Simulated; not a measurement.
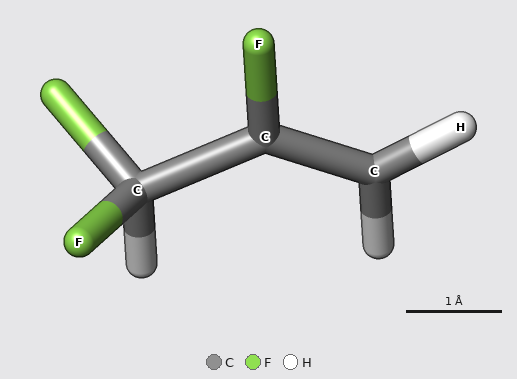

**Figure 1.** The input geometry (stick view, seen at a tilt). Bond lengths as drawn: C–C 1.32 to 1.49 Å, C–F 1.37 to 1.39 Å and C–H 1.07 Å.

C3H3F3: saddle-point search (part 1 of 2)

C3H3F3, computed with HF/LANL2DZ, RHF.

The geometry was optimised with HF/LANL2DZ. Figures and captions count atoms from 1; the log counts them from 0 in places.

Input
```yaml
crystal:
  periodic: [false, false, false]
  atoms:
    - {symbol: C, position_ang: [0.334253, -1.359702, 0.314742]}
    - {symbol: C, position_ang: [0.470311, -0.111663, -0.085645]}
    - {symbol: F, position_ang: [1.677163, 0.359385, -0.541536]}
    - {symbol: C, position_ang: [-0.599706, 0.929579, -0.107507]}
    - {symbol: F, position_ang: [-0.783654, 1.418345, -1.397364]}
    - {symbol: F, position_ang: [-0.237723, 2.022849, 0.673651]}
    - {symbol: H, position_ang: [1.164456, -2.036223, 0.293447]}
    - {symbol: H, position_ang: [-0.607010, -1.726477, 0.670297]}
    - {symbol: H, position_ang: [-1.543989, 0.561608, 0.248816]}
basis:
  gaussian:
    orbitals: LANL2DZ.json
hamiltonian:
  xc: hf
saddle:
  max_steps: 80
  final_atoms:
    - {symbol: C, position_ang: [1.759654, 0.104636, -0.489029]}
    - {symbol: C, position_ang: [0.512779, -0.072483, -0.108204]}
    - {symbol: F, position_ang: [0.077168, -1.298267, 0.364759]}
    - {symbol: C, position_ang: [-0.606478, 0.924602, -0.104236]}
    - {symbol: F, position_ang: [-0.825041, 1.429836, -1.385615]}
    - {symbol: F, position_ang: [-0.281420, 2.032252, 0.678355]}
    - {symbol: H, position_ang: [2.469717, -0.696004, -0.442537]}
    - {symbol: H, position_ang: [2.083051, 1.058264, -0.852952]}
    - {symbol: H, position_ang: [-1.527825, 0.509627, 0.259590]}
```

Launched with:
```bash
dft run molecule.yaml --threads 1 --pin off --max-ram 2610MiB --events-out events.jsonl --progress --plain --runs-dir runs
```

Output
```
Functional definition: HF
  name "HF"
  exchange = exact_x
  correlation = 0
767 factors; integrals over basis functions are off by at most 3.3e-4 eV
mean field evaluation 1: about -11250.3340 eV, gradient 3.7e1 eV
mean field evaluation 2: about -11250.6588 eV, gradient 3.7e1 eV
mean field evaluation 4: about -11254.3706 eV, gradient 3.4e0 eV
mean field evaluation 8: about -11254.4282 eV, gradient 9.7e-2 eV
mean field -11254.42821601 eV, -413.5926084131 hartree, gradient 2.2e-5 eV, S^2 0.000000; 0 other end points of the search recorded, 0 dependent functions left out
the calculation of the forces begins
reference -11254.42821601 eV, -413.5926084131 hartree; 24, 24 occupied and 36, 36 virtual orbitals, 767 factors
767 factors; integrals over basis functions are off by at most 3.3e-4 eV
mean field evaluation 16: about -11254.3864 eV, gradient 3.3e0 eV
mean field -11254.44358247 eV, -413.5931731200 hartree, gradient 2.4e-5 eV, S^2 0.000000; 0 other end points of the search recorded, 0 dependent functions left out
[... from here on the field's lines of each further geometry are left out, up to the last ...]
saddle end point (first): F+E_penalty+E_count = -11254.42821601 eV  max|allowed force component| = 2.272e-3 eV/Å  (36 SCF iters)
saddle end point (last): F+E_penalty+E_count = -11254.44358247 eV  max|allowed force component| = 3.840e-3 eV/Å  (36 SCF iters)
saddle step   1: F+E_penalty+E_count = -11253.94550491 eV  max|allowed force component| = 2.125e0 eV/Å  curvature = -1.1884 eV/Å²  mode residual = 2.60e-16 eV/Å² (by the climb's estimate)  Δτ_max = 0.0000 Å  (0 rotations, 1 force calls, 36 SCF iters)  cluster: 3 rotations left out, max|force component along them| = 3.288e-6 eV/Å
saddle step   2: F+E_penalty+E_count = -11254.33043676 eV  max|allowed force component| = 1.020e0 eV/Å  curvature = -0.3000 eV/Å²  mode residual = 3.98e-1 eV/Å² (by the climb's estimate)  Δτ_max = 0.2000 Å  (0 rotations, 1 force calls, 33 SCF iters)  cluster: 3 rotations left out, max|force component along them| = 3.408e-6 eV/Å
saddle step   3: F+E_penalty+E_count = -11253.71963752 eV  max|allowed force component| = 3.387e0 eV/Å  curvature = +3.3403 eV/Å²  mode residual = 7.94e0 eV/Å² (by the climb's estimate)  Δτ_max = 0.2000 Å  (0 rotations, 1 force calls, 37 SCF iters)  cluster: 3 rotations left out, max|force component along them| = 3.216e-6 eV/Å
saddle step   4: F+E_penalty+E_count = -11254.29114321 eV  max|allowed force component| = 1.582e0 eV/Å  curvature = +6.3607 eV/Å²  mode residual = 1.28e1 eV/Å² (by the climb's estimate)  Δτ_max = 0.2345 Å  (0 rotations, 1 force calls, 35 SCF iters)  cluster: 3 rotations left out, max|force component along them| = 3.526e-6 eV/Å
saddle step   5: F+E_penalty+E_count = -11254.28338133 eV  max|allowed force component| = 1.878e0 eV/Å  curvature = +0.7617 eV/Å²  mode residual = 2.91e0 eV/Å² (by the climb's estimate)  Δτ_max = 0.0800 Å  (0 rotations, 1 force calls, 35 SCF iters)  cluster: 3 rotations left out, max|force component along them| = 3.762e-6 eV/Å
saddle step   6: F+E_penalty+E_count = -11254.29226733 eV  max|allowed force component| = 1.970e0 eV/Å  curvature = +1.3261 eV/Å²  mode residual = 5.03e0 eV/Å² (by the climb's estimate)  Δτ_max = 0.0480 Å  (0 rotations, 1 force calls, 37 SCF iters)  cluster: 3 rotations left out, max|force component along them| = 3.940e-6 eV/Å
saddle step   7: F+E_penalty+E_count = -11254.29151328 eV  max|allowed force component| = 2.005e0 eV/Å  curvature = +1.4735 eV/Å²  mode residual = 5.00e0 eV/Å² (by the climb's estimate)  Δτ_max = 0.0300 Å  (0 rotations, 1 force calls, 37 SCF iters)  cluster: 3 rotations left out, max|force component along them| = 4.049e-6 eV/Å
saddle step   8: F+E_penalty+E_count = -11254.33743624 eV  max|allowed force component| = 1.753e0 eV/Å  curvature = +1.5237 eV/Å²  mode residual = 4.88e0 eV/Å² (by the climb's estimate)  Δτ_max = 0.0300 Å  (0 rotations, 1 force calls, 37 SCF iters)  cluster: 3 rotations left out, max|force component along them| = 4.132e-6 eV/Å
saddle step   9: F+E_penalty+E_count = -11254.43100457 eV  max|allowed force component| = 1.024e0 eV/Å  curvature = +1.4964 eV/Å²  mode residual = 4.91e0 eV/Å² (by the climb's estimate)  Δτ_max = 0.0300 Å  (0 rotations, 1 force calls, 36 SCF iters)  cluster: 3 rotations left out, max|force component along them| = 4.394e-6 eV/Å
saddle step  10: F+E_penalty+E_count = -11254.46316087 eV  max|allowed force component| = 2.903e-1 eV/Å  curvature = +3.4787 eV/Å²  mode residual = 1.14e1 eV/Å² (by the climb's estimate)  Δτ_max = 0.0344 Å  (0 rotations, 1 force calls, 34 SCF iters)  cluster: 3 rotations left out, max|force component along them| = 4.796e-6 eV/Å
saddle step  11: F+E_penalty+E_count = -11254.45245574 eV  max|allowed force component| = 1.011e0 eV/Å  curvature = +6.4453 eV/Å²  mode residual = 1.52e1 eV/Å² (by the climb's estimate)  Δτ_max = 0.0314 Å  (0 rotations, 1 force calls, 34 SCF iters)  cluster: 3 rotations left out, max|force component along them| = 5.167e-6 eV/Å
saddle step  12: F+E_penalty+E_count = -11254.46526933 eV  max|allowed force component| = 3.848e-1 eV/Å  curvature = +5.2415 eV/Å²  mode residual = 1.41e1 eV/Å² (by the climb's estimate)  Δτ_max = 0.0266 Å  (0 rotations, 1 force calls, 33 SCF iters)  cluster: 3 rotations left out, max|force component along them| = 4.934e-6 eV/Å
saddle step  13: F+E_penalty+E_count = -11254.46762928 eV  max|allowed force component| = 5.216e-1 eV/Å  curvature = +10.8556 eV/Å²  mode residual = 2.34e1 eV/Å² (by the climb's estimate)  Δτ_max = 0.0188 Å  (0 rotations, 1 force calls, 34 SCF iters)  cluster: 3 rotations left out, max|force component along them| = 5.164e-6 eV/Å
saddle step  14: F+E_penalty+E_count = -11254.47173912 eV  max|allowed force component| = 6.062e-1 eV/Å  curvature = -0.1845 eV/Å²  mode residual = 3.61e-1 eV/Å² (by the climb's estimate)  Δτ_max = 0.0283 Å  (0 rotations, 1 force calls, 34 SCF iters)  cluster: 3 rotations left out, max|force component along them| = 5.514e-6 eV/Å
saddle step  15: F+E_penalty+E_count = -11254.46697057 eV  max|allowed force component| = 4.928e-1 eV/Å  curvature = -0.2137 eV/Å²  mode residual = 4.23e-1 eV/Å² (by the climb's estimate)  Δτ_max = 0.0283 Å  (0 rotations, 1 force calls, 34 SCF iters)  cluster: 3 rotations left out, max|force component along them| = 5.156e-6 eV/Å
saddle step  16: F+E_penalty+E_count = -11254.46819342 eV  max|allowed force component| = 2.576e-1 eV/Å  curvature = -0.0632 eV/Å²  mode residual = 6.92e-2 eV/Å² (by the climb's estimate)  Δτ_max = 0.0300 Å  (0 rotations, 1 force calls, 34 SCF iters)  cluster: 3 rotations left out, max|force component along them| = 4.885e-6 eV/Å
saddle step  17: F+E_penalty+E_count = -11254.45976958 eV  max|allowed force component| = 3.045e-1 eV/Å  curvature = +0.0894 eV/Å²  mode residual = 9.33e-2 eV/Å² (by the climb's estimate)  Δτ_max = 0.0300 Å  (0 rotations, 1 force calls, 34 SCF iters)  cluster: 3 rotations left out, max|force component along them| = 4.579e-6 eV/Å
saddle step  18: F+E_penalty+E_count = -11254.44659338 eV  max|allowed force component| = 3.176e-1 eV/Å  curvature = +0.0599 eV/Å²  mode residual = 6.76e-2 eV/Å² (by the climb's estimate)  Δτ_max = 0.0450 Å  (0 rotations, 1 force calls, 33 SCF iters)  cluster: 3 rotations left out, max|force component along them| = 4.130e-6 eV/Å
saddle step  19: F+E_penalty+E_count = -11254.42902789 eV  max|allowed force component| = 3.684e-1 eV/Å  curvature = +0.2477 eV/Å²  mode residual = 4.44e-1 eV/Å² (by the climb's estimate)  Δτ_max = 0.0450 Å  (0 rotations, 1 force calls, 35 SCF iters)  cluster: 3 rotations left out, max|force component along them| = 3.801e-6 eV/Å
saddle step  20: F+E_penalty+E_count = -11254.40420432 eV  max|allowed force component| = 4.922e-1 eV/Å  curvature = +0.2061 eV/Å²  mode residual = 4.13e-1 eV/Å² (by the climb's estimate)  Δτ_max = 0.0675 Å  (0 rotations, 1 force calls, 33 SCF iters)  cluster: 3 rotations left out, max|force component along them| = 3.516e-6 eV/Å
saddle step  21: F+E_penalty+E_count = -11254.38758654 eV  max|allowed force component| = 5.483e-1 eV/Å  curvature = +0.2345 eV/Å²  mode residual = 4.31e-1 eV/Å² (by the climb's estimate)  Δτ_max = 0.0405 Å  (0 rotations, 1 force calls, 36 SCF iters)  cluster: 3 rotations left out, max|force component along them| = 3.312e-6 eV/Å
saddle step  22: F+E_penalty+E_count = -11254.37692170 eV  max|allowed force component| = 5.516e-1 eV/Å  curvature = +0.2062 eV/Å²  mode residual = 3.31e-1 eV/Å² (by the climb's estimate)  Δτ_max = 0.0300 Å  (0 rotations, 1 force calls, 35 SCF iters)  cluster: 3 rotations left out, max|force component along them| = 3.195e-6 eV/Å
saddle step  23: F+E_penalty+E_count = -11254.36554610 eV  max|allowed force component| = 5.446e-1 eV/Å  curvature = +0.1658 eV/Å²  mode residual = 3.82e-1 eV/Å² (by the climb's estimate)  Δτ_max = 0.0300 Å  (0 rotations, 1 force calls, 36 SCF iters)  cluster: 3 rotations left out, max|force component along them| = 3.061e-6 eV/Å
saddle step  24: F+E_penalty+E_count = -11254.35498422 eV  max|allowed force component| = 5.403e-1 eV/Å  curvature = +0.0132 eV/Å²  mode residual = 2.63e-2 eV/Å² (by the climb's estimate)  Δτ_max = 0.0300 Å  (0 rotations, 1 force calls, 36 SCF iters)  cluster: 3 rotations left out, max|force component along them| = 2.941e-6 eV/Å
saddle step  25: F+E_penalty+E_count = -11254.34770180 eV  max|allowed force component| = 5.419e-1 eV/Å  curvature = +0.0353 eV/Å²  mode residual = 7.54e-2 eV/Å² (by the climb's estimate)  Δτ_max = 0.0300 Å  (0 rotations, 1 force calls, 36 SCF iters)  cluster: 3 rotations left out, max|force component along them| = 2.818e-6 eV/Å
saddle step  26: F+E_penalty+E_count = -11254.34112653 eV  max|allowed force component| = 5.709e-1 eV/Å  curvature = -0.2246 eV/Å²  mode residual = 2.82e-1 eV/Å² (by the climb's estimate)  Δτ_max = 0.0300 Å  (0 rotations, 1 force calls, 36 SCF iters)  cluster: 3 rotations left out, max|force component along them| = 2.709e-6 eV/Å
saddle step  27: F+E_penalty+E_count = -11254.33104695 eV  max|allowed force component| = 5.826e-1 eV/Å  curvature = +0.0030 eV/Å²  mode residual = 3.12e-3 eV/Å² (by the climb's estimate)  Δτ_max = 0.0300 Å  (0 rotations, 1 force calls, 36 SCF iters)  cluster: 3 rotations left out, max|force component along them| = 2.593e-6 eV/Å
saddle step  28: F+E_penalty+E_count = -11254.32233802 eV  max|allowed force component| = 5.908e-1 eV/Å  curvature = -0.0847 eV/Å²  mode residual = 1.01e-1 eV/Å² (by the climb's estimate)  Δτ_max = 0.0300 Å  (0 rotations, 1 force calls, 36 SCF iters)  cluster: 3 rotations left out, max|force component along them| = 2.476e-6 eV/Å
saddle step  29: F+E_penalty+E_count = -11254.31184599 eV  max|allowed force component| = 6.130e-1 eV/Å  curvature = -0.1241 eV/Å²  mode residual = 9.37e-2 eV/Å² (by the climb's estimate)  Δτ_max = 0.0450 Å  (0 rotations, 1 force calls, 36 SCF iters)  cluster: 3 rotations left out, max|force component along them| = 2.318e-6 eV/Å
saddle step  30: F+E_penalty+E_count = -11254.30664450 eV  max|allowed force component| = 5.937e-1 eV/Å  curvature = -0.1251 eV/Å²  mode residual = 1.25e-1 eV/Å² (by the climb's estimate)  Δτ_max = 0.0300 Å  (0 rotations, 1 force calls, 35 SCF iters)  cluster: 3 rotations left out, max|force component along them| = 2.217e-6 eV/Å
saddle step  31: F+E_penalty+E_count = -11254.30310531 eV  max|allowed force component| = 5.760e-1 eV/Å  curvature = -0.1627 eV/Å²  mode residual = 1.44e-1 eV/Å² (by the climb's estimate)  Δτ_max = 0.0300 Å  (0 rotations, 1 force calls, 35 SCF iters)  cluster: 3 rotations left out, max|force component along them| = 2.125e-6 eV/Å
saddle step  32: F+E_penalty+E_count = -11254.30144081 eV  max|allowed force component| = 5.183e-1 eV/Å  curvature = -0.2232 eV/Å²  mode residual = 2.40e-1 eV/Å² (by the climb's estimate)  Δτ_max = 0.0300 Å  (0 rotations, 1 force calls, 36 SCF iters)  cluster: 3 rotations left out, max|force component along them| = 2.110e-6 eV/Å
saddle step  33: F+E_penalty+E_count = -11254.30132665 eV  max|allowed force component| = 4.632e-1 eV/Å  curvature = -0.1757 eV/Å²  mode residual = 2.35e-1 eV/Å² (by the climb's estimate)  Δτ_max = 0.0300 Å  (0 rotations, 1 force calls, 36 SCF iters)  cluster: 3 rotations left out, max|force component along them| = 2.122e-6 eV/Å
saddle step  34: F+E_penalty+E_count = -11254.30191701 eV  max|allowed force component| = 3.702e-1 eV/Å  curvature = -0.1577 eV/Å²  mode residual = 2.35e-1 eV/Å² (by the climb's estimate)  Δτ_max = 0.0300 Å  (0 rotations, 1 force calls, 35 SCF iters)  cluster: 3 rotations left out, max|force component along them| = 2.116e-6 eV/Å
saddle step  35: F+E_penalty+E_count = -11254.30295729 eV  max|allowed force component| = 2.740e-1 eV/Å  curvature = -0.2033 eV/Å²  mode residual = 3.05e-1 eV/Å² (by the climb's estimate)  Δτ_max = 0.0300 Å  (0 rotations, 1 force calls, 36 SCF iters)  cluster: 3 rotations left out, max|force component along them| = 2.106e-6 eV/Å
saddle step  36: F+E_penalty+E_count = -11254.30462080 eV  max|allowed force component| = 1.455e-1 eV/Å  curvature = -0.2595 eV/Å²  mode residual = 6.58e-1 eV/Å² (by the climb's estimate)  Δτ_max = 0.0300 Å  (0 rotations, 1 force calls, 36 SCF iters)  cluster: 3 rotations left out, max|force component along them| = 2.096e-6 eV/Å
saddle step  37: F+E_penalty+E_count = -11254.30460578 eV  max|allowed force component| = 1.771e-1 eV/Å  curvature = -0.2316 eV/Å²  mode residual = 4.73e-1 eV/Å² (by the climb's estimate)  Δτ_max = 0.0203 Å  (0 rotations, 1 force calls, 34 SCF iters)  cluster: 3 rotations left out, max|force component along them| = 2.070e-6 eV/Å
saddle step  38: F+E_penalty+E_count = -11254.30640043 eV  max|allowed force component| = 6.500e-2 eV/Å  curvature = -0.1631 eV/Å²  mode residual = 3.21e-1 eV/Å² (by the climb's estimate)  Δτ_max = 0.0243 Å  (0 rotations, 1 force calls, 35 SCF iters)  cluster: 3 rotations left out, max|force component along them| = 2.094e-6 eV/Å
```

Time and hardware: the run behind this (9 atoms in its input) took 84 s on one thread of Intel Xeon 6975P-C (Granite Rapids). The host was shared, and the program was a development build.
